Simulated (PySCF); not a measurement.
# What a change does: single-point calculation on BSiH4Br

System: BSiH4Br.
Method of run A: RKS PBE-D4/def2-TZVPP, density fitting (PySCF 2.14.0).

The geometry comes from this level: PBE0-D4/def2-TZVP. Text and figures count atoms from 1; the logs count them from 0 in places.

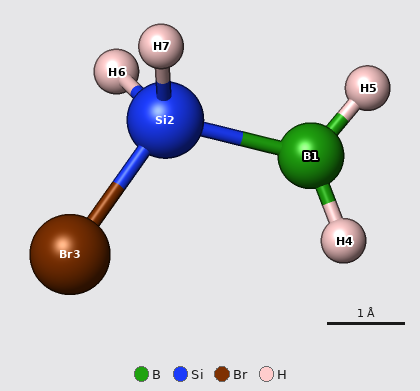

**Figure 1.** The structure (ball-and-stick view, seen at a tilt; atoms are numbered from 1 in the order of the input). Bond lengths as drawn: Br–Si 2.23 Å, B–H 1.19 to 1.20 Å, B–Si 2.00 Å and H–Si 1.49 Å.

**Input file, run A**
```python
import json, numpy as np
from pyscf import gto, scf, dft, mp, cc
EV, BOHR = 27.211386245988, 0.529177210903
mol = gto.M(atom="""
B -1.018330 0.148437 -0.707795
Si 0.637094 0.045178 0.417454
Br 1.114973 -2.020289 1.112587
H -1.687123 -0.800882 -0.979819
H -1.349095 1.219642 -1.126033
H 0.487381 0.894822 1.630050
H 1.813008 0.534027 -0.352887
""", basis="def2-tzvpp", charge=0, spin=0, max_memory=4335, verbose=0)
def mean_field(mol, dm=None):
    mf = dft.RKS(mol, xc="pbe").density_fit()
    mf.conv_tol = 1e-9; mf.grids.level = 4
    mf.kernel(dm0=dm)
    if not mf.converged: mf = mf.newton().run(mf.mo_coeff, mf.mo_occ)
    assert mf.converged
    return mf
def d4(mol):
    from pyscf.dispersion.dftd4 import DFTD4Dispersion
    real = gto.M(atom=[(mol.atom_pure_symbol(i), mol.atom_coord(i)) for i in range(7)], unit='B', charge=mol.charge, spin=None, basis='def2-svp', verbose=0)
    r = DFTD4Dispersion(real, xc="pbe", atm=True).get_dispersion(grad=True); return r["energy"], r["gradient"]
def energy_and_gradient(mol, dm=None):
    mf = mean_field(mol, dm); e, g = d4(mol)
    return mf, (mf.e_tot + e) * EV, (mf.nuc_grad_method().kernel()[:7] + g) * EV / BOHR
out = {}
mf = mean_field(mol); e = d4(mol)[0]
out.update(energy=(mf.e_tot + e) * EV, converged=True, dispersion=e * EV)
out['s2'] = mf.spin_square()[0]; out['nelec'] = mol.nelec
print(f"Total energy {out['energy']:.6f} eV, <S^2> {out['s2']:.4f}")
json.dump(out, open("out.json", "w"), default=float)
```

Launched with:
```bash
OMP_NUM_THREADS=2 python run.py
```

Hardware: 2 threads of Arm Neoverse V1, 23 GiB of memory available, shared host.

**Output (run A)**
```
Total energy -78649.932063 eV, <S^2> 0.0000
```

The input of run B differs as follows (lines with − go, lines with + come):
```diff
-    mf = dft.RKS(mol, xc="pbe").density_fit()
+    mf = dft.RKS(mol, xc="pbe0").density_fit()
-    r = DFTD4Dispersion(real, xc="pbe", atm=True).get_dispersion(grad=True); return r["energy"], r["gradient"]
+    r = DFTD4Dispersion(real, xc="pbe0", atm=True).get_dispersion(grad=True); return r["energy"], r["gradient"]
```

What does this change do to the results?

The total energies belong to different models, so their difference says nothing on which is more stable or more accurate. The functional changes from PBE to PBE0.

**Output (run B)**
```
Total energy -78653.490407 eV, <S^2> 0.0000
```

**The two runs side by side**

```csv
quantity,run A,run B
outcome,converged,converged
total energy (hartree),−2890.331692,−2890.462459
basis functions,177,177
wall time (shared host),14 s,14 s
```
